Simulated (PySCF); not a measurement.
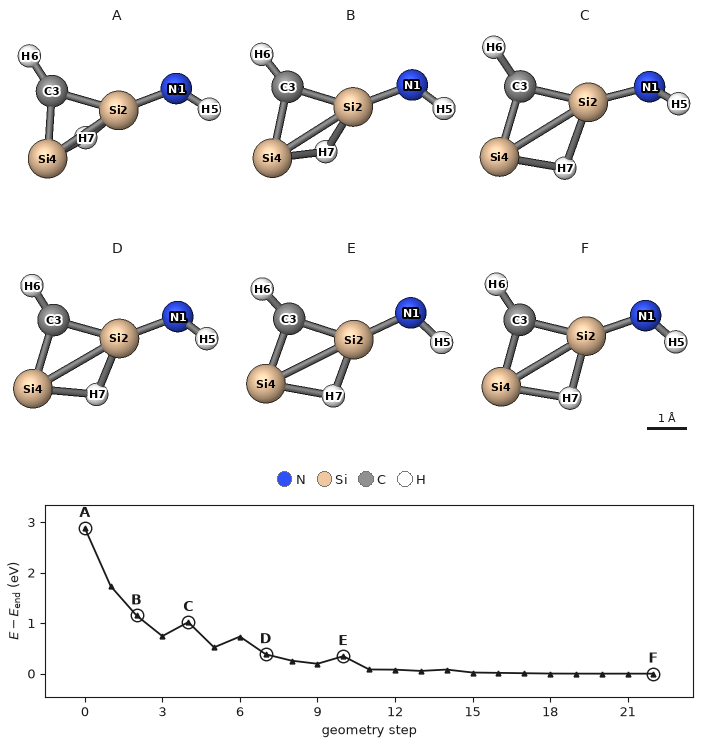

Frames of a relaxation of CH₃NSi₂, marked on the history of the run. A ball-and-stick model, seen face on.



All numbers below come from PySCF, RKS PBE-D4/def2-SVP, density fitting. 

**Describe the path.**

H7 moves most after the best rigid fit: 0.97 Å. Largest moves by element: H 0.97 Å, Si 0.63 Å, N 0.16 Å, C 0.11 Å. Some distances before and after: Si2–Si4 2.208 → 2.557 Å, Si4–H7 1.462 → 1.786 Å, Si2–H7 1.420 → 1.667 Å, C3–Si4 1.749 → 1.804 Å. Bond angles that change, for instance: C3–Si2–H7 60.5° → 88.9°, C3–Si4–H7 61.1° → 83.9°, Si2–C3–Si4 77.2° → 91.8°. The energy falls by 2.885 eV in 22 geometry steps. From step 0 to 2: H7 moves most (0.44 Å), energy −1.732 eV. From step 2 to 4: H7 moves most (0.44 Å), energy −0.132 eV. From step 4 to 7: H6 moves most (0.24 Å), energy −0.637 eV. From step 7 to 10: H5 moves most (0.29 Å), energy −0.037 eV. From step 10 to 22: Si4 moves most (0.14 Å), energy −0.347 eV.

Timing: the PySCF run behind this (7 atoms in its input) needed 2.6 min of wall time on 2 threads of virtual AMD Turin. The host was shared with other jobs, which can slow a run.
